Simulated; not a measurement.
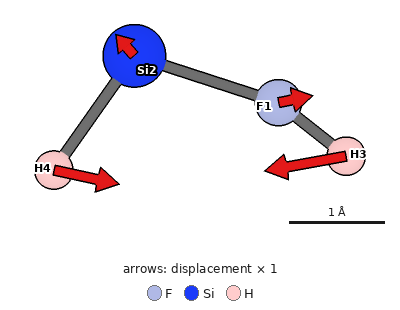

This is a relaxation of SiH2F (multiplicity 2). The starting structure is drawn; red arrows show the displacements, at their true length. The two geometries are superimposed by the best rigid fit.

The picture is a ball-and-stick view, seen face on.

The calculation used an electronic-structure code, UKS PBE-D4/def2-SVP.

Input
```yaml
crystal:
  periodic: [false, false, false]
  atoms:
    - {symbol: F, position_ang: [1.239939, 0.658375, -0.448719]}
    - {symbol: Si, position_ang: [-0.069520, -0.253761, -0.290350]}
    - {symbol: H, position_ang: [2.008034, 1.079906, -0.202872]}
    - {symbol: H, position_ang: [0.080233, -1.055767, 0.956116]}
basis:
  gaussian: {orbitals: def2-SVP}
magnetization: {spin_polarized: true, initial_magnetization: 1}
hamiltonian: {xc: pbe, dispersion: d4}
relax: {f_tol: 0.03, max_steps: 250}
```

Run as
```bash
dft run in.yaml --threads 2 --pin off --events-out ev --progress --plain --max-ram 4352MiB
```

Q: Describe the change and its energy.

A: Over 12 accepted moves (14 points after the start) the energy falls by 203.3 kJ/mol. Largest force component: 7.7 eV/Å at the start, 0.022 eV/Å at the end. The line search rejected the trial steps at points 11, 13 of the run, counted from 0. The largest move after the best rigid fit is that of H3, 0.89 Å. By element the largest moves are H 0.89 Å, F 0.38 Å, Si 0.31 Å. Some distances before and after: F1–Si2 1.604 → 2.200 Å, Si2–H3 2.470 → 2.132 Å, Si2–H4 1.490 → 1.604 Å, F1–H3 0.910 → 0.973 Å. Bonds break: F1–Si2 (1.60 → 2.20 Å).

Cost: the run behind this (4 atoms in its input) needed 8.5 s of wall time on 2 threads of Arm Neoverse V2. The host was shared, and the program was a development build.
